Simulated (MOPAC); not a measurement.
**C2H5F3Si (SMILES CC[Si](F)(F)F) at AM1**

What is the vertical ionisation energy of C2H5F3Si at AM1? 

The calculation is run with MOPAC 23.2.5.

12 further runs of the same task are left out: 12 set aside as unsound or not needed.

### 1 The structure to begin with

C2H5F3Si: 11 atoms, total charge 0, spin state singlet. SMILES: `CC[Si](F)(F)F`. Geometry: optimised at AM1.

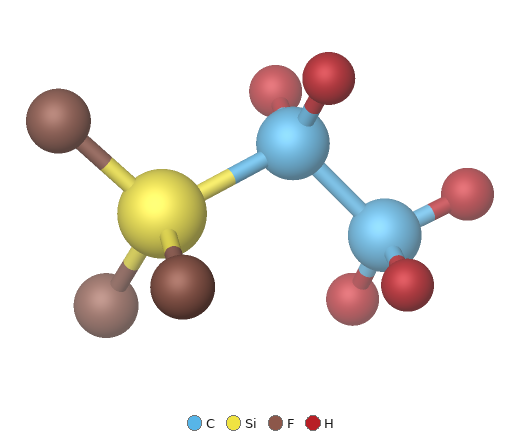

Viewed from a chosen angle; carbon blue, silicon yellow, fluorine brown, hydrogen red.

### 2 The harmonic vibrations at AM1

c2h5f3si.mop

```
AM1 FORCE THERMO THREADS=1 AUX(PRECISION=6)
C2H5F3Si

C 0.041895 1 -1.009781 1 0.916011 1
C 0.613630 1 -0.311507 1 -0.282557 1
Si -0.391266 1 1.120083 1 -0.669752 1
F -1.921578 1 0.747999 1 -1.013002 1
F 0.155044 1 1.932381 1 -1.950382 1
F -0.457074 1 2.194425 1 0.530138 1
H 0.642407 1 -1.915219 1 1.179144 1
H -1.008434 1 -1.341820 1 0.718168 1
H 0.037829 1 -0.331521 1 1.806250 1
H 1.677603 1 -0.027831 1 -0.072939 1
H 0.660584 1 -1.029806 1 -1.141786 1
```

Command:

```sh
$ mopac c2h5f3si.mop
```

c2h5f3si.out:

```text
MOPAC v23.2.5
AM1 CALCULATION RESULTS
[...]
           Empirical Formula: C2 H5 Si F3  =    11 atoms
      MOLECULAR POINT GROUP   :   Cs
[...]
 DIPOLE           X         Y         Z       TOTAL
 POINT-CHG.    -0.699    -1.593     0.003     1.740
 HYBRID        -0.183    -0.609    -0.001     0.636
 SUM           -0.882    -2.202     0.002     2.372
          GRADIENT NORM =   0.11197
[...]
         ENERGY IS NOT MEANINGFULL. ZERO POINT ENERGY PRINTED
[...]
 FREQUENCY            -6.56         C  1 -- H  8         +22.7% (-99.9%)     24.8%
[...]
 FREQUENCY            71.82         C  1 -- H  7         +21.2% (803.1%)      0.0%
[...]
 FREQUENCY          3048.74         C  1 -- H  9         +43.1% ( 67.8%)     97.6%
[...]
 FREQUENCY          3049.36         C  1 -- H  7         +54.4% ( 76.3%)     99.0%
[...]
 FREQUENCY          3100.22         C  2 -- H 10         +47.7% ( 68.0%)     97.1%
[...]
 FREQUENCY          3147.00         C  1 -- H  7         +41.1% ( 61.8%)     97.5%
[...]
   TEMP. (K)   PARTITION FUNCTION   H.O.F.    ENTHALPY  HEAT CAPACITY ENTROPY
                                   KCAL/MOL   CAL/MOLE    CAL/K/MOL  CAL/K/MOL
 298.00  VIB.     0.1474D+04                  3268.4124    18.7011    25.4659
         ROT.     0.2123D+06                   888.2803     2.9808    27.3555
         INT.     0.3129D+09                  4156.6927    21.6819    52.8213
         TRA.     0.1179D+28                  1480.4672     4.9680    40.1101
         TOT.                     -303.018    5637.1599    26.6499    92.9314
 200.00  VIB.     0.2162D+03                  1655.3524    14.2854    18.9603
         ROT.     0.1167D+06                   596.1613     2.9808    26.1668
[...]
           FORCE CONSTANT IN CARTESIAN COORDINATES (Millidynes/A)
    ATOM   CHEMICAL       X               Y               Z
   NUMBER   SYMBOL  FORCE CONSTANT  FORCE CONSTANT  FORCE CONSTANT
      1       C        8.852122        7.943019        8.015245
      2       C        8.261412        6.003094        7.554933
      3      Si       11.471122        7.841379       12.020424
      4       F        1.047853        2.692974        5.763065
      5       F        8.935995        0.334055        0.269966
      6       F        1.020332        2.640039        5.843522
      7       H        1.387976        4.712017        0.656521
      8       H        1.356806        1.646004        3.665237
      9       H        1.339432        1.620453        3.708162
     10       H        1.253358        1.807915        3.523231
[...]
 * JOB ENDED NORMALLY *
[...]
```

Run time: 0.16 s. Hardware: 1 thread of Arm Neoverse N1, shared host.

### 3 The doublet cation: the energy at AM1

job.mop

```
AM1 DISP UHF CHARGE=1 1SCF THREADS=1 AUX(PRECISION=6)
C2H5F3Si, AM1

C      0.041895 1    -1.009781 1     0.916011 1
C      0.613630 1    -0.311507 1    -0.282557 1
Si    -0.391266 1     1.120083 1    -0.669752 1
F     -1.921578 1     0.747999 1    -1.013002 1
F      0.155044 1     1.932381 1    -1.950382 1
F     -0.457074 1     2.194425 1     0.530138 1
H      0.642407 1    -1.915219 1     1.179144 1
H     -1.008434 1    -1.341820 1     0.718168 1
H      0.037829 1    -0.331521 1     1.806250 1
H      1.677603 1    -0.027831 1    -0.072939 1
H      0.660584 1    -1.029806 1    -1.141786 1
```

Command:

```sh
$ mopac job.mop
```

job.out, shortened:

```text
MOPAC v23.2.5
AM1 CALCULATION RESULTS
[...]
           Empirical Formula: C2 H5 Si F3  =    11 atoms
      MOLECULAR POINT GROUP   :   Cs
[...]
     SCF FIELD WAS ACHIEVED
[...]
                              SUM =        -48.53074 KCAL/MOL = FINAL HEAT OF FORMATION
          TOTAL ENERGY            =      -1859.86715 EV
          ELECTRONIC ENERGY       =      -5185.12990 EV
          CORE-CORE REPULSION     =       3325.26275 EV
          COSMO AREA              =        125.41 SQUARE ANGSTROMS
          COSMO VOLUME            =        116.33 CUBIC ANGSTROMS
          IONIZATION POTENTIAL    =         18.258245 EV
          ALPHA SOMO LUMO (EV)    =        -18.258 -5.810
          BETA  SOMO LUMO (EV)    =        -18.405-10.627
          NO. OF ALPHA ELECTRONS  =         19
          NO. OF BETA  ELECTRONS  =         18
          MOLECULAR WEIGHT        =        114.1422         POINT GROUP:  Cs
[...]
                             CARTESIAN COORDINATES
   1    C        0.041895000    -1.009781000     0.916011000
[...]
              NET ATOMIC CHARGES AND DIPOLE CONTRIBUTIONS
  ATOM NO.   TYPE          CHARGE      No. of ELECS.   s-Pop       p-Pop
    1          C          -0.243558        4.2436     1.23995     3.00361
    2          C          -0.512745        4.5127     1.32041     3.19233
    3         Si           1.962099        2.0379     0.66354     1.37436
    4          F          -0.412117        7.4121     1.88482     5.52730
    5          F          -0.402557        7.4026     1.88475     5.51780
    6          F          -0.411937        7.4119     1.88483     5.52711
    7          H           0.256178        0.7438     0.74382
    8          H           0.159830        0.8402     0.84017
    9          H           0.159437        0.8406     0.84056
   10          H           0.222631        0.7774     0.77737
   11          H           0.222738        0.7773     0.77726
 DIPOLE           X         Y         Z       TOTAL
 POINT-CHG.     3.530    -6.183     2.437     7.525
 HYBRID         0.406    -0.489     0.071     0.640
 SUM            3.937    -6.671     2.508     8.142
[...]
                    (S**2)  =    0.756519
[...]
 * JOB ENDED NORMALLY *
[...]
```

Wall time 0.04 s (1 thread of Arm Neoverse N1, shared host).

### 4 Results

Level: AM1.

| quantity | value |
| --- | --- |
| run 2, AM1: heat of formation | -303.0 kcal/mol |
| run 2, AM1: lowest harmonic wavenumber | 7i cm⁻¹ (imaginary) |
| run 2, AM1: highest harmonic wavenumber | 3147 cm⁻¹ |
| doublet cation: total energy | -68.34886 Eh |
| doublet cation: HOMO energy (over α and β) | -18.26 eV |
| doublet cation: heat of formation | -48.5 kcal/mol |
| doublet cation: ⟨S²⟩ | 0.757 |
| vertical ionisation energy (to the doublet cation) | 11.036 eV |

What this shows: Removing an electron at fixed nuclei costs 11.04 eV (254 kcal/mol). 1 mode is imaginary (lowest 7i cm⁻¹); so small a value may be numerical noise or a very soft motion.
